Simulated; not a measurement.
**BiPd2, from a guessed structure to a relaxed one**

This structure for BiPd2 is made up. Its elements were placed in a known structure type with a cell scaled to their sizes. What cell does the guess relax to, and how far off was it?

Program: an electronic-structure code. Level of theory: DFT, PBE, plane-wave PAW, files of the set soft_1, scalar-relativistic, no spin, cell and ions relaxed at zero pressure; PAW set soft_1, in the first sound run; inputs show where later runs differ. Results are calculated unless marked as measured.

**1. Set-up**

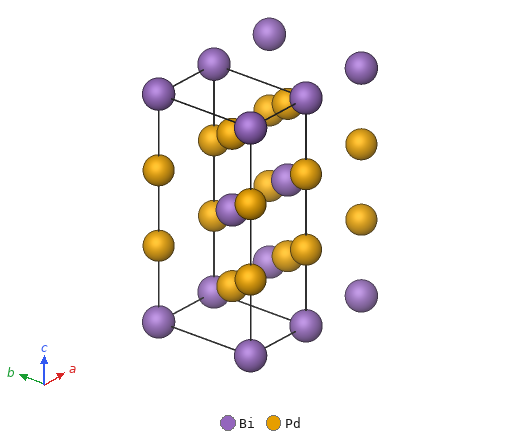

Start, viewed from a free direction; bismuth purple, palladium orange. 2×1×1 cells are drawn. This picture shows the conventional cell, with its axes. Some periodic images of atoms are drawn too.

**2. Relaxing cell and atoms**

The guess takes its coordinates from another compound and its volume from a rule, so the cell and any free coordinates are relaxed together.

Contents of input.yaml:

```yaml
crystal:
  lattice:
    - [-1.5785, 2.163, 4.6155]
    - [1.5785, -2.163, 4.6155]
    - [1.5785, 2.163, -4.6155]
  atoms:
    - { symbol: Bi, position: [0.0, 0.0, 0.0] }
    - { symbol: Pd, position: [0.3344, 0.3344, 0.0] }
    - { symbol: Pd, position: [0.6656, 0.6656, 0.0] }
kpoints:
  mp_grid: { grid: [10, 10, 10] }
scf:
  occupations: { method: fermi_dirac, width: 0.05 }
hamiltonian:
  xc: pbe
  pseudopotentials: { kind: paw, paw: { folder: soft_1 } }
relax:
  f_tol: 0.015
  max_steps: 70
  cell: {}
output:
  forces: true
  stress: true
```

Started as:

```sh
$ dft run input.yaml --threads 4 --pin off --max-ram 8192MiB --backend cpu --events-out ev --progress --plain --runs-dir out
```

Numbers of over 12 decimals in the logs are rounded to 6 here.

What it wrote:

```text
basis.fft_grid_basis auto: the FFT boxes are laid along the combinations [[1, 0, 1], [0, 1, 1], [0, 0, 1]] of the cell's own vectors, 4.326, 3.157 and 5.336 Å long. The dense box has 30×24×36 points. Along the cell's own vectors, as sized, it would have 36×36×36, 1.80 times as many. Of the 8 symmetry operations that the crystal satisfies within crystal.symmetry.tolerance (time reversal apart; of a slab, those that ke [...]
Engine: dft, x86_64-unknown-linux-gnu
Pseudopotentials: kind: paw
Pseudopotential: Bi, paw, valence charge 15, recommended cutoff 420 eV (normal), soft_1/Bi.paw
Pseudopotential: Pd, paw, valence charge 18, recommended cutoff 420 eV (normal), soft_1/Pd.paw
Functional definition: PBE
  parameter kappa = 0.804
  parameter beta = 0.066725
  exchange = pbe_x(kappa = kappa, mu = beta*pi^2/3)
  correlation = pbe_c(beta = beta)
Crystal: 3 atoms, lattice volume = 63.035 Å³
Basis set: ecut = 420 eV, 1237 PW (Γ), FFT grids on a1+a3, a2+a3, a3, exchange–correlation on 60×48×72 points (8 copies of the dense FFT grid, shifted against one another)
Bands: 31, of which v1, the nominal top of the filled ones, is band 26 counted from 1 (25 counted from 0)
Symmetry: 8 space group operations
Space group: Immm (ITA 71), of the structure as read, at distance tolerance 4.0e-5 Å
k-points: 171 of 1000
Non-local potential: Bi, projectors of the file, l = 0: 2, l = 1: 2, l = 2: 2, l = 3: 1
Non-local potential: Pd, projectors of the file, l = 0: 2, l = 1: 2, l = 2: 2, l = 3: 1
PAW form: soft (Blöchl's): semilocal exchange-correlation on the pseudo side does not see the compensation charge
PAW one-centre angular grid: Bi, 590 points (default); XC on 64 Gauss nodes
PAW one-centre angular grid: Pd, 590 points (default); XC on 64 Gauss nodes
Initial density: superposition of atomic densities (chi_scale 0.1, normalization cell, long waves kept (reshape's long-wave potential 0.00 eV rms))
Initial wavefunctions: pseudopotential atomic-orbital guess
Functional: x = pbe(κ = 0.804, μ = 0.219515), c = pbe(β = 0.066725)
SCF iter   1: F=—  HF=-26348.842782 eV  |F-HF|=—  |Δ(HF+E_count)|=         —  Δρ=1.49e-1  dr2=2.07e1  ethr=3.10e-3  ⟨swp⟩=6.0  Hψ=21800  notcnv=0
preconditioner: auto → Kerker (q_TF=auto, 2.634 Å⁻¹)  [metal: Δε(μ)=0.004 eV  Ē_g=13.019 eV  σ=0.050 eV  W_gap=0.02  n_scr=18 (ndim 8)  ℏωp=27.7 eV  f_vac=0.000  D(μ)=3.43/eV (n_scr^D=34)]
SCF iter   2: F=—  HF=-26346.220227 eV  |F-HF|=—  |Δ(HF+E_count)|=    2.62e0  Δρ=6.47e-2  dr2=4.58e0  ethr=3.10e-3  ⟨swp⟩=2.3  Hψ=10503  notcnv=0  defer=35
SCF iter   3: F=—  HF=-26345.477301 eV  |F-HF|=—  |Δ(HF+E_count)|=   7.43e-1  Δρ=1.49e-2  dr2=3.08e-1  ethr=3.10e-3  ⟨swp⟩=2.1  Hψ=8743  notcnv=0  defer=72
SCF iter   4: F=—  HF=-26345.429997 eV  |F-HF|=—  |Δ(HF+E_count)|=   4.73e-2  Δρ=2.94e-3  dr2=9.89e-3  ethr=6.04e-4  ⟨swp⟩=2.1  Hψ=6975  notcnv=0  defer=92
SCF iter   5: F=—  HF=-26345.428961 eV  |F-HF|=—  |Δ(HF+E_count)|=   1.04e-3  Δρ=6.81e-4  dr2=4.89e-4  ethr=1.94e-5  ⟨swp⟩=2.0  Hψ=6944  notcnv=0  defer=92
SCF iter   6: F=—  HF=-26345.428892 eV  |F-HF|=—  |Δ(HF+E_count)|=   6.98e-5  Δρ=2.12e-4  dr2=2.53e-5  ethr=9.59e-7  ⟨swp⟩=2.1  Hψ=7487  notcnv=0  defer=92
SCF iter   7: F=—  HF=-26345.428889 eV  |F-HF|=—  |Δ(HF+E_count)|=   2.90e-6  Δρ=3.90e-5  dr2=1.02e-6  ethr=4.95e-8  ⟨swp⟩=2.7  Hψ=8372  notcnv=0  defer=92
SCF iter   8: F=-26345.428889 eV  HF=-26345.428889 eV  |F-HF|=5.35e-9  |Δ(HF+E_count)|=   2.74e-7  Δρ=8.90e-6  dr2=5.04e-8  ethr=1.96e-10  ⟨swp⟩=4.3  Hψ=17794  notcnv=0
SCF 1 converged in 8 iterations: F = -26345.428889 eV  dr2 = 5.04e-8
  greatest PAW one-centre occupation: 0.999 electrons in one spin orbital (limit 2), on the Pd atom at site 2 (counted from 0), in its partial waves of l = 0
relax step   1: F+E_penalty+E_count = -26345.42888905 eV  Δ(F+E_penalty+E_count) = +0.000e0 eV  max|allowed force component| = 2.270e-1 eV/Å  Δτ_max = 0.0000 Å  P = -8.042 GPa  Ω = 63.035 Å³  (8 SCF iters, dr2 threshold 1.00e-7 eV, accepted)
Crystal: 3 atoms, lattice volume = 56.810 Å³
Basis set: ecut = 420 eV, 1125 PW (Γ), FFT grids on a1+a3, a2+a3, a3, exchange–correlation on 60×48×72 points (8 copies of the dense FFT grid, shifted against one another)
Initial density: handed on by an earlier stage of this run
Initial wavefunctions: those handed on with the density
iter 1 solved again at ethr=3.33e-4 eV; its pass at ethr=3.10e-3 eV (dr2=1.70e-1 eV) is discarded
SCF iter   1: F=—  HF=-26345.717203 eV  |F-HF|=—  |Δ(HF+E_count)|=         —  Δρ=1.34e-2  dr2=1.70e-1  ethr=3.33e-4  ⟨swp⟩=1.0  Hψ=26246  notcnv=0
preconditioner: auto → Kerker (q_TF=auto, 2.680 Å⁻¹)  [metal: Δε(μ)=0.009 eV  Ē_g=13.785 eV  σ=0.050 eV  W_gap=0.04  n_scr=18 (ndim 8)  ℏωp=29.1 eV  f_vac=0.000  D(μ)=1.20/eV (n_scr^D=6)]
SCF iter   2: F=—  HF=-26345.694066 eV  |F-HF|=—  |Δ(HF+E_count)|=   2.31e-2  Δρ=6.92e-3  dr2=5.13e-2  ethr=3.33e-4  ⟨swp⟩=2.0  Hψ=6161  notcnv=0
SCF iter   3: F=—  HF=-26345.684096 eV  |F-HF|=—  |Δ(HF+E_count)|=   9.97e-3  Δρ=1.41e-3  dr2=2.77e-3  ethr=1.01e-4  ⟨swp⟩=2.1  Hψ=6820  notcnv=0
SCF iter   4: F=—  HF=-26345.683661 eV  |F-HF|=—  |Δ(HF+E_count)|=   4.35e-4  Δρ=3.92e-4  dr2=1.22e-4  ethr=5.44e-6  ⟨swp⟩=1.8  Hψ=6843  notcnv=0
SCF iter   5: F=—  HF=-26345.683630 eV  |F-HF|=—  |Δ(HF+E_count)|=   3.04e-5  Δρ=9.23e-5  dr2=6.42e-6  ethr=2.40e-7  ⟨swp⟩=2.0  Hψ=7346  notcnv=0
SCF iter   6: F=—  HF=-26345.683630 eV  |F-HF|=—  |Δ(HF+E_count)|=   7.01e-7  Δρ=2.57e-5  dr2=3.60e-7  ethr=1.26e-8  ⟨swp⟩=2.1  Hψ=7090  notcnv=0
SCF iter   7: F=-26345.683630 eV  HF=-26345.683630 eV  |F-HF|=1.59e-9  |Δ(HF+E_count)|=   4.64e-9  Δρ=5.32e-6  dr2=1.45e-8  ethr=5.88e-10  ⟨swp⟩=4.0  Hψ=16808  notcnv=0
SCF 2 converged in 7 iterations: F = -26345.683630 eV  dr2 = 1.45e-8
relax step   2: F+E_penalty+E_count = -26345.68362965 eV  Δ(F+E_penalty+E_count) = -2.547e-1 eV  max|allowed force component| = 1.130e-1 eV/Å  Δτ_max = 0.0330 Å  P = +0.768 GPa  Ω = 56.810 Å³  energy of the carried Pulay correction = +1.187e-3 eV  (7 SCF iters, dr2 threshold 3.00e-7 eV, accepted)
Crystal: 3 atoms, lattice volume = 56.625 Å³
Basis set: ecut = 420 eV, 1129 PW (Γ), FFT grids on a1+a3, a2+a3, a3, exchange–correlation on 60×48×72 points (8 copies of the dense FFT grid, shifted against one another)
iter 1 solved again at ethr=1.52e-5 eV; its pass at ethr=3.10e-3 eV (dr2=7.77e-3 eV) is discarded
SCF iter   1: F=—  HF=-26345.762054 eV  |F-HF|=—  |Δ(HF+E_count)|=         —  Δρ=4.85e-3  dr2=7.24e-3  ethr=1.52e-5  ⟨swp⟩=1.7  Hψ=29924  notcnv=0
[...]
[... from here on, the SCF cycles and remarks between the steps are left out ...]
relax step   4: F+E_penalty+E_count = -26345.78512176 eV  Δ(F+E_penalty+E_count) = -2.429e-2 eV  max|allowed force component| = 2.137e-2 eV/Å  Δτ_max = 0.0096 Å  P = -0.022 GPa  Ω = 57.238 Å³  energy of the carried Pulay correction = +1.102e-3 eV  (6 SCF iters, dr2 threshold 3.00e-7 eV, accepted)
relax step   5: F+E_penalty+E_count = -26345.80269079 eV  Δ(F+E_penalty+E_count) = -1.757e-2 eV  max|allowed force component| = 1.820e-2 eV/Å  Δτ_max = 0.0072 Å  P = +0.256 GPa  Ω = 57.068 Å³  energy of the carried Pulay correction = +1.136e-3 eV  (6 SCF iters, dr2 threshold 3.00e-7 eV, accepted)
relax step   6: F+E_penalty+E_count = -26345.80489298 eV  Δ(F+E_penalty+E_count) = -2.202e-3 eV  max|allowed force component| = 5.725e-4 eV/Å  Δτ_max = 0.0007 Å  P = -0.003 GPa  Ω = 57.145 Å³  energy of the carried Pulay correction = +1.120e-3 eV  (6 SCF iters, dr2 threshold 3.00e-7 eV, accepted)
relax step   7: F+E_penalty+E_count = -26345.80506116 eV  Δ(F+E_penalty+E_count) = -1.682e-4 eV  max|allowed force component| = 3.982e-3 eV/Å  Δτ_max = 0.0018 Å  P = +0.048 GPa  Ω = 57.089 Å³  energy of the carried Pulay correction = +1.132e-3 eV  (6 SCF iters, dr2 threshold 1.21e-7 eV, accepted)
relax step   8: F+E_penalty+E_count = -26345.80512552 eV  Δ(F+E_penalty+E_count) = -6.435e-5 eV  max|allowed force component| = 1.186e-3 eV/Å  Δτ_max = 0.0012 Å  P = -0.091 GPa  Ω = 57.168 Å³  energy of the carried Pulay correction = +1.116e-3 eV  (6 SCF iters, dr2 threshold 3.97e-8 eV, accepted)
relax step   9: F+E_penalty+E_count = -26345.80515250 eV  Δ(F+E_penalty+E_count) = -2.698e-5 eV  max|allowed force component| = 7.713e-4 eV/Å  Δτ_max = 0.0001 Å  P = +0.001 GPa  Ω = 57.122 Å³  energy of the carried Pulay correction = +1.125e-3 eV  (6 SCF iters, dr2 threshold 3.44e-8 eV, accepted)
relax step  10: F+E_penalty+E_count = -26345.80686711 eV  Δ(F+E_penalty+E_count) = -1.715e-3 eV  max|allowed force component| = 7.800e-4 eV/Å  Δτ_max = 0.0000 Å  P = +0.138 GPa  Ω = 57.122 Å³  stress off target by 4.04e-1 GPa  SCF on the basis re-selected at this cell (its energy is not comparable with the rows above)  (6 SCF iters)
relax step  11: F+E_penalty+E_count = -26345.80763993 eV  Δ(F+E_penalty+E_count) = -7.728e-4 eV  max|allowed force component| = 9.118e-5 eV/Å  Δτ_max = 0.0001 Å  P = +0.034 GPa  Ω = 57.183 Å³  energy of the carried Pulay correction = -1.179e-5 eV  (6 SCF iters, dr2 threshold 3.00e-7 eV, accepted)
relax step  12: F+E_penalty+E_count = -26345.80766830 eV  Δ(F+E_penalty+E_count) = -2.837e-5 eV  max|allowed force component| = 2.758e-4 eV/Å  Δτ_max = 0.0000 Å  P = +0.002 GPa  Ω = 57.202 Å³  energy of the carried Pulay correction = -1.563e-5 eV  (6 SCF iters, dr2 threshold 2.05e-8 eV, accepted)
Basis set: ecut = 420 eV, 1083 PW (Γ), FFT grids on a1+a3, a2+a3, a3, exchange–correlation on 50×50×72 points (8 copies of the dense FFT grid, shifted against one another)
iter 1 solved again at ethr=2.34e-8 eV; its pass at ethr=3.10e-3 eV (dr2=1.20e-5 eV) is discarded
SCF iter   1: F=—  HF=-26345.807667 eV  |F-HF|=—  |Δ(HF+E_count)|=         —  Δρ=7.40e-5  dr2=8.60e-8  ethr=2.34e-8  ⟨swp⟩=3.8  Hψ=36554  notcnv=0
SCF iter   2: F=—  HF=-26345.807675 eV  |F-HF|=—  |Δ(HF+E_count)|=   8.12e-6  Δρ=3.77e-5  dr2=2.22e-8  ethr=1.69e-10  ⟨swp⟩=2.1  Hψ=7934  notcnv=0
SCF iter   3: F=—  HF=-26345.807679 eV  |F-HF|=—  |Δ(HF+E_count)|=   3.39e-6  Δρ=5.04e-7  dr2=4.04e-11  ethr=4.36e-11  ⟨swp⟩=2.0  Hψ=7098  notcnv=0
iter 4 did not close the SCF: its close was put off for the readings that it lacked (scf_convergence_deferred on its scf_iter line)
SCF iter   4: F=-26345.807679 eV  HF=-26345.807679 eV  |F-HF|=7.28e-12  |Δ(HF+E_count)|=  1.16e-10  Δρ=1.49e-7  dr2=4.28e-12  ethr=1.00e-12  ⟨swp⟩=1.0  Hψ=5301  notcnv=0
iter 5 did not close the SCF: its close was put off for the readings that it lacked (scf_convergence_deferred on its scf_iter line)
SCF iter   5: F=-26345.807679 eV  HF=-26345.807679 eV  |F-HF|=3.64e-12  |Δ(HF+E_count)|=  1.46e-11  Δρ=2.63e-8  dr2=2.02e-13  ethr=1.00e-12  ⟨swp⟩=1.0  Hψ=5301  notcnv=0
iter 6 did not close the SCF: its close was put off for the readings that it lacked (scf_convergence_deferred on its scf_iter line)
SCF iter   6: F=-26345.807679 eV  HF=-26345.807679 eV  |F-HF|=7.28e-12  |Δ(HF+E_count)|=    0.00e0  Δρ=6.62e-9  dr2=2.01e-14  ethr=1.00e-12  ⟨swp⟩=1.0  Hψ=5301  notcnv=0
iter 7 did not close the SCF: its close was put off for the readings that it lacked (scf_convergence_deferred on its scf_iter line)
SCF iter   7: F=-26345.807679 eV  HF=-26345.807679 eV  |F-HF|=7.28e-12  |Δ(HF+E_count)|=  7.28e-12  Δρ=1.86e-9  dr2=2.10e-15  ethr=1.00e-12  ⟨swp⟩=1.0  Hψ=5301  notcnv=0
SCF iter   8: F=-26345.807679 eV  HF=-26345.807679 eV  |F-HF|=3.64e-12  |Δ(HF+E_count)|=    0.00e0  Δρ=5.25e-10  dr2=2.24e-16  ethr=1.00e-12  ⟨swp⟩=2.0  Hψ=14237  notcnv=0
SCF 13 converged in 8 iterations: F = -26345.807679 eV  dr2 = 2.24e-16
relax step  13: F+E_penalty+E_count = -26345.80767865 eV  Δ(F+E_penalty+E_count) = -1.036e-5 eV  max|allowed force component| = 2.762e-4 eV/Å  Δτ_max = 0.0000 Å  P = +0.002 GPa  Ω = 57.202 Å³  stress off target by 7.41e-3 GPa  SCF on the basis re-selected at this cell (its energy is not comparable with the rows above)  (8 SCF iters)
basis re-selected at this cell: Δ(F+E_penalty+E_count) = -1.036e-5 eV, ΔP = -0.001 GPa vs the last step (what re-selecting the basis moved, of the pressure what is left beyond the Pulay correction that the steps carried, after the strain that the cell walked since its last selection, with what the two solves' SCF thresholds leave and, on support functions, any second-order correction that the steps lacked; it is no measure of the basis error at this ecutwfc). The dense FFT grid was sized anew with the basis: this SCF ran on 25×25×36 points, the steps before it on 25×24×36, so part of this shift can come from that change (see relax.cell in the input reference). [rest of the remark cut]
SCF converged after 8 iterations
Free energy (F): -26345.807679 eV
Harris-Foulkes:  -26345.807679 eV  (|F-HF|=3.64e-12)
Internal energy: -26345.799927 eV  (E = F + TS)
E sigma→0 (E₀):  -26345.803803 eV
Entropy (-TS):   -0.007752 eV (-2.584 meV/atom)
Fermi energy:    16.673831 eV
--- Per-component energies (eV) ---
  E_band       = -390.019136
  E_kinetic    = 1155.614044
  E_local      = -5296.008588  (includes V_loc(G=0)·N_el)
  E_nonlocal   = 1152.685641
  E_hartree    = 2116.080255
  E_xc         = -428.322182
  E_vxc        = -481.138440  (∫ρ·V_xc dr)
  E_paw        = -18288.714864  (= ΣΔE_a)
  E_vpaw       = -1153.333003  (= ΣTr[D̂ρ^β])
  E_aug_tail   = 0.000700  (compensation charges beyond the density's cutoff)
  E_ewald      = -6757.134934
  E_smearing   = -0.007752  (= −TS)
  E_closure    = -0.000000  (closes the sum)
  Σ components = -26345.807679   (vs F -26345.807679, Δ=0.00e0)
--- Forces (eV/Å), atoms counted from 1 ---
  atom   1  Bi     0.00000000     0.00000000     0.00000000
  atom   2  Pd     0.00000000    -0.00000000    -0.00027624
  atom   3  Pd     0.00000000     0.00000000     0.00027624
  max |Σ_I F_I| component: 3.94e-31 eV/Å
--- Stress (GPa, compression-positive) ---
        0.007410      -0.000000       0.000000
       -0.000000      -0.001015      -0.000000
        0.000000      -0.000000      -0.001729
  P = ⅓ Tr σ = 0.0016 GPa (0.016 kbar)
--- Relaxed structure (11 steps of the walk, 11 accepted, 2 SCFs on fresh bases) ---
  F+E_penalty+E_count = -26345.80767865 eV   max|allowed force component| = 2.762e-4 eV/Å   (the final SCF, on the basis selected at the relaxed cell)
  cell:  # Å, volume = 57.2024 Å³
    - [-1.805410, 1.806113, 4.385640]
    - [1.805410, -1.806113, 4.385640]
    - [1.805410, 1.806113, -4.385640]
  atoms:
    - { symbol: Bi, position: [0, 0, 0] }
    - { symbol: Pd, position: [0.330428, 0.330428, 0] }
    - { symbol: Pd, position: [0.669572, 0.669572, 0] }
```

Run time: 27 s. Hardware: 4 threads of INTEL XEON PLATINUM 8581C at 2.10GHz (Emerald Rapids), shared host; peak memory 0.6 GiB.

Relaxation path:

```
step  energy less that of the first step (eV)  largest force component (eV/Å)  pressure (GPa)  volume (Å³)
   1                                   0.0000                          0.2270           -8.04        63.03
   2                                  -0.2547                          0.1130            0.77        56.81
   3                                  -0.3319                          0.0752            1.12        56.63
   4                                  -0.3562                          0.0214           -0.02        57.24
   5                                  -0.3738                          0.0182            0.26        57.07
   6                                  -0.3760                          0.0006            0.00        57.14
   7                                  -0.3762                          0.0040            0.05        57.09
   8                                  -0.3762                          0.0012           -0.09        57.17
   9                                  -0.3763                          0.0008            0.00        57.12
 10*                                  -0.3780                          0.0008            0.14        57.12
  11                                  -0.3788                          0.0001            0.03        57.18
  12                                  -0.3788                          0.0003            0.00        57.20
 13*                                  -0.3788                          0.0003            0.00        57.20
```

Relaxation steps marked * repeat the geometry before them on a plane-wave basis chosen anew for their cell, so energy and pressure can jump there.

The run keeps the 8 symmetry operations that it works with, so distortions that break them were not tested.

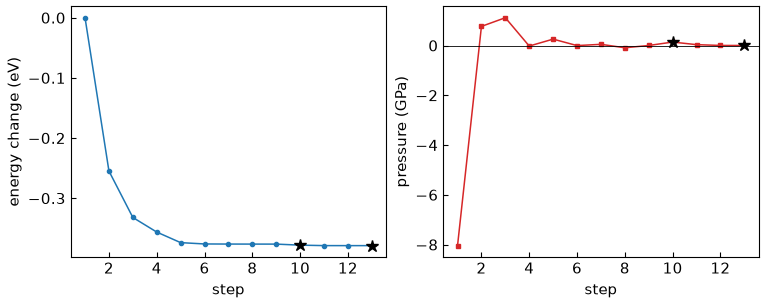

Energy and pressure along the relaxation. Stars mark steps on a basis chosen anew.

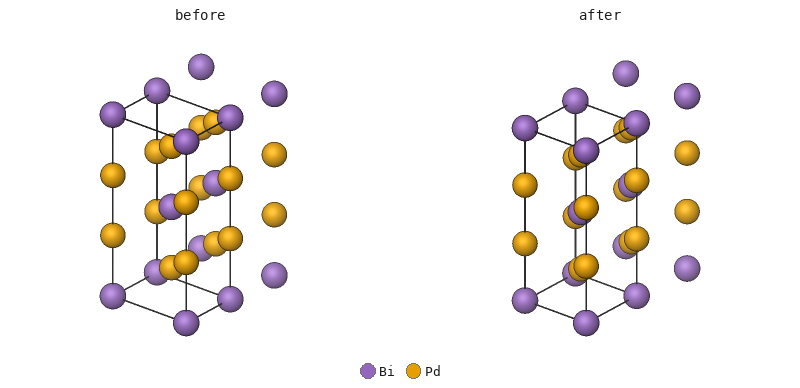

The structure before and after the relaxation, drawn at the same scale.

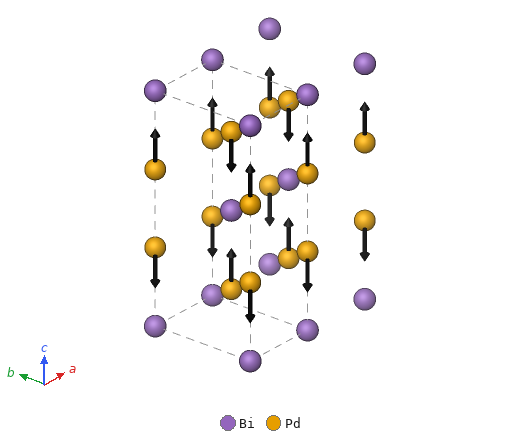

Displacements in the relaxation, exaggerated, measured against the changing cell; the longest in the cell stands for 0.03 Å. 2×1×1 conventional cells are drawn. Some periodic images of atoms are drawn too.

```
     cell as run  before   after  change
           a (Å)   5.336   5.075  -4.9 %
           b (Å)   5.336   5.075  -4.9 %
           c (Å)   5.336   5.075  -4.9 %
           α (°)  145.59  138.32  -5.0 %
           β (°)  132.17  138.30  +4.6 %
           γ (°)   60.24   60.42  +0.3 %
volume (Å³/atom)   21.01   19.07  -9.3 %
```

The atoms that moved most (Å, as changes of fractional coordinates times the final cell):

```
atom     dx     dy      dz  length
 Pd2  0.000  0.000  -0.035   0.035
 Pd3  0.000  0.000   0.035   0.035
```

The relaxed structure:

```cif
data_structure
_symmetry_space_group_name_H-M 'P 1'
_symmetry_Int_Tables_number 1
_cell_length_a 5.0750
_cell_length_b 5.0750
_cell_length_c 5.0750
_cell_angle_alpha 138.321
_cell_angle_beta 138.304
_cell_angle_gamma 60.424
_cell_volume 57.20
loop_
_atom_site_label
_atom_site_type_symbol
_atom_site_fract_x
_atom_site_fract_y
_atom_site_fract_z
_atom_site_occupancy
Bi1 Bi 0.00000 0.00000 0.00000 1
Pd2 Pd 0.33043 0.33043 0.00000 1
Pd3 Pd 0.66957 0.66957 0.00000 1
```

This step gave:

| Quantity | Value |
| --- | --- |
| free energy | -26345.8077 eV |
| energy at zero smearing | -26345.8038 eV |
| smearing term TS | 0.007752 eV |
| Fermi energy | 16.67 eV |
| electrons | 51 |
| symmetry operations | 8 |
| pressure | 0.001555 GPa |

The shortest distance of each pair, which need not be the same contact before and after:

```
 pair  guess (Å)  relaxed (Å)
Bi–Pd      3.083        2.898
Pd–Pd      3.057        2.918
Bi–Bi      3.157        3.611
```

The relaxation ends with a largest force component of 2.8e-4 eV/Å and a pressure of 0.00 GPa.

(Part 1 of 2 ends here.)

[Logs are printed without paths, hosts, clocks, repeated set-up lines and the standing remarks that a program may print on its own settings, such as how far it seeks lower states.]

[Hosts, paths, dates, database ids (printed as entryN), source tags and the programs' standing remarks are cut or masked in the printed files.]
